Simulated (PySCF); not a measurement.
# B3LYP/6-31G run of [SiH3]− (SMILES [SiH3-])

Aim: the vertical ionisation energy of [SiH3]− at B3LYP/6-31G, from 2 runs. 

Program for the calculation: PySCF 2.14.0.

6 further runs of the same task are left out: 6 set aside as unsound or not needed.

## (1) The structure to begin with

[SiH3]−: 4 atoms, total charge -1, spin state singlet. As SMILES, `[SiH3-]`. The shape is that of a PBE0-D4/def2-TZVPD optimisation.

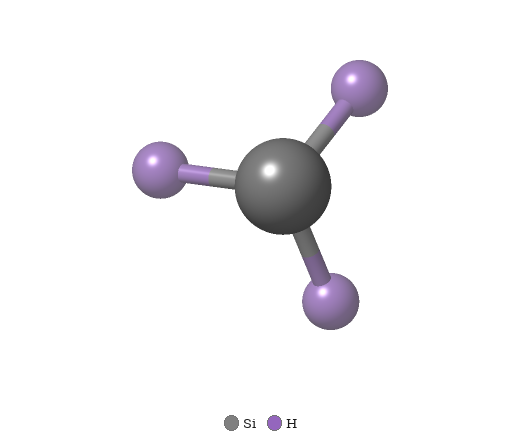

Viewed from a chosen angle; silicon grey, hydrogen purple.

## (2) A single-point energy at B3LYP/6-31G

run.py

```python
from pyscf import gto, dft

mol = gto.M(
    atom='''
Si   0.539700  -0.050700  -0.300900
H    0.426600   0.622300   1.085900
H   -0.298500  -1.283700   0.106800
H   -0.667800   0.712200  -0.891800
''',
    charge=-1,
    verbose=3,
    basis='6-31g',
    max_memory=1860,
)

mf = dft.RKS(mol)
mf.xc = 'b3lyp'
mf.grids.level = 5
mf.conv_tol = 1e-10
mf.kernel()
if not mf.converged:
    mf = mf.newton().run(mf.mo_coeff, mf.mo_occ)

etot = mf.e_tot
print('E = %.10f Eh' % etot)
```

Command:

```sh
OMP_NUM_THREADS=1 python run.py
```

What it wrote:

```text
converged SCF energy = -291.24875574829
E = -291.2487557483 Eh
```

Run time: 1.9 s. Hardware: 1 thread of Arm Neoverse V1, shared host; peak memory 0.18 GiB.

## (3) Doublet neutral SiH3, same level

start.xyz

```xyz
4
H3Si
Si     0.539700    -0.050700    -0.300900
H      0.426600     0.622300     1.085900
H     -0.298500    -1.283700     0.106800
H     -0.667800     0.712200    -0.891800
```

calc.py

```python
from pyscf import gto, dft

mol = gto.M(
    atom='start.xyz',
    spin=1,
    verbose=3,
    max_memory=1860,
    basis='6-31g',
)

mf = dft.UKS(mol)
mf.xc = 'b3lyp'
mf.conv_tol = 1e-10
mf.grids.level = 5
mf.kernel()
if not mf.converged:
    mf = mf.newton().run(mf.mo_coeff, mf.mo_occ)

e_final = mf.e_tot
print('E = %.10f Eh' % e_final)
```

Command:

```sh
OMP_NUM_THREADS=1 python calc.py
```

What it wrote:

```text
converged SCF energy = -291.187933929684  <S^2> = 0.75065475  2S+1 = 2.0006546
E = -291.1879339297 Eh
```

It took 2.9 s on 1 thread of Arm Neoverse V1, shared host; peak memory 0.19 GiB.

## (4) Results

At B3LYP/6-31G:

| quantity | value |
| --- | --- |
| singlet [SiH3]−: total energy | -291.24876 Eh |
| singlet [SiH3]−: HOMO energy | 0.97 eV |
| singlet [SiH3]−: LUMO energy | 7.18 eV |
| singlet [SiH3]−: HOMO–LUMO gap (to an unbound level, set by the basis) | 6.21 eV |
| doublet neutral SiH3: total energy | -291.18793 Eh |
| doublet neutral SiH3: dipole moment | 0.93 D |
| doublet neutral SiH3: HOMO energy (highest over α and β) | -7.33 eV |
| doublet neutral SiH3: LUMO energy (lowest over α and β) | -4.20 eV |
| doublet neutral SiH3: ⟨S²⟩ | 0.751 |
| vertical detachment energy (to the doublet neutral) | 1.655 eV |

The vertical ionisation energy comes to 1.66 eV (38 kcal/mol). The negative HOMO energy of the first species, -0.97 eV, lies 2.63 eV below that difference. The HOMO (singlet [SiH3]−) lies at positive energy, 0.97 eV; only total energies tell whether the electron is bound.
